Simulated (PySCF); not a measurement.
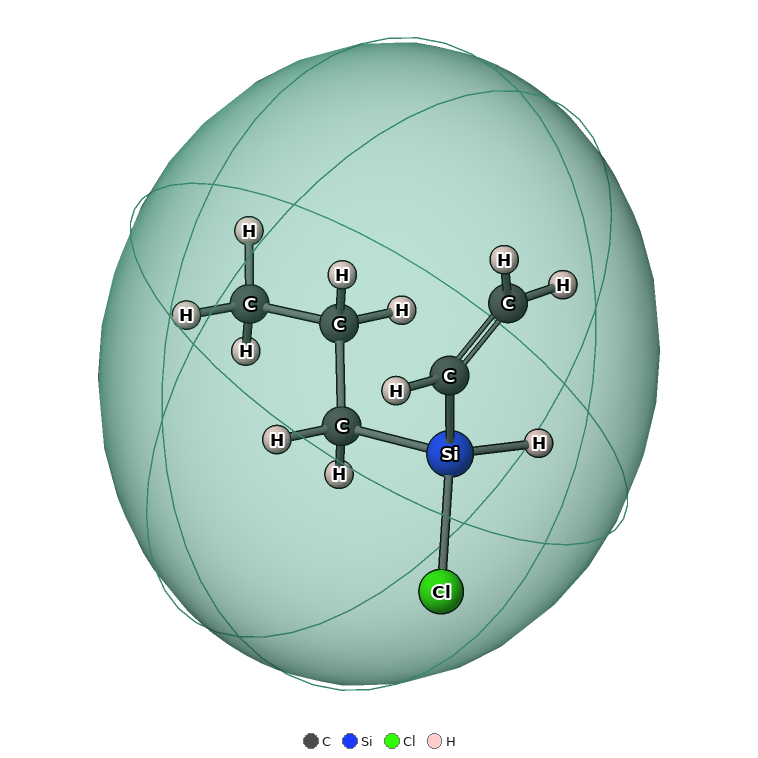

The ellipsoid shows the static dipole polarisability: its half-axes are proportional to the principal values. Computed geometry: GFN2-xTB optimisation. No frequency run is at hand to confirm it as a minimum. Level of theory: B3LYP/def2-SVPD (PySCF 2.14.0).

Question. How large and how anisotropic is the polarisability?

Answer. Principal values 84.4, 108.4, 111.8 bohr³; mean 101.5 bohr³ (15.05 Å³); anisotropy 25.9 bohr³, so the longest axis is 1.33 times the shortest.

The geometry is semi-empirical. Around Si such bond lengths and angles can be off by a tenth of an ångström or more and by several degrees, and values that hang on the shape move with them.

The TDDFT B3LYP/def2-SVPD run behind this (18 atoms in its input) took 84 s of wall time on one thread of Arm Neoverse N1, with a peak memory of 1 GiB. The host was shared with other jobs, which can slow a run.
